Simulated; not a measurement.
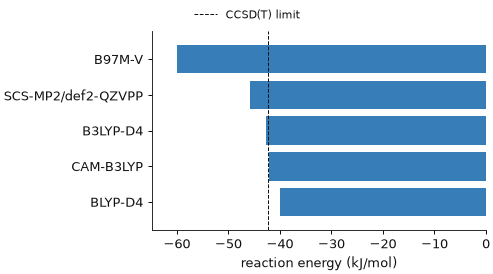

Electronic reaction energy of SnSiH₃F₃ (F[Si](F)(F)[SnH3]) + CH₄S (CS) → CH₃F₃SSi (CS[Si](F)(F)F) + SnH₄ ([SnH4]) (SMILES in brackets) at several levels (functionals in def2-TZVPP unless a basis is named), isolated molecules at PBE0-D4 triple-zeta geometries, minima by their frequencies, no zero-point or thermal terms. The line is frozen-core CCSD(T) at the basis limit (MP2 extrapolated from triple and quadruple zeta, plus CCSD(T) less MP2 in a smaller set). No dispersion term is added to CAM-B3LYP. The distance of SCS-MP2/def2-QZVPP to the limit includes basis error. Core potentials past Kr. The limit lies 4.8 kJ/mol from CCSD(T)/def2-TZVPP, so the line itself is uncertain by a part of that.

> Which level comes closest to the line (CCSD(T) limit), and which misses most?

Closest CAM-B3LYP (−42.1 kJ/mol), against −42.2 kJ/mol; farthest B97M-V (−60.0 kJ/mol).

> Give the values.

```csv
level,kJ/mol,less CCSD(T) limit
B97M-V,−60.0,−17.8
SCS-MP2/def2-QZVPP,−45.8,−3.6
B3LYP-D4,−42.8,−0.5
CAM-B3LYP,−42.1,0.1
BLYP-D4,−40.1,2.2
CCSD(T) limit,−42.2,0.0
```

Known limits of this run: outer-core shells are correlated without core-valence functions, which makes the correlated values less sure; spin-orbit coupling is left out, and with Sn it can shift these values.
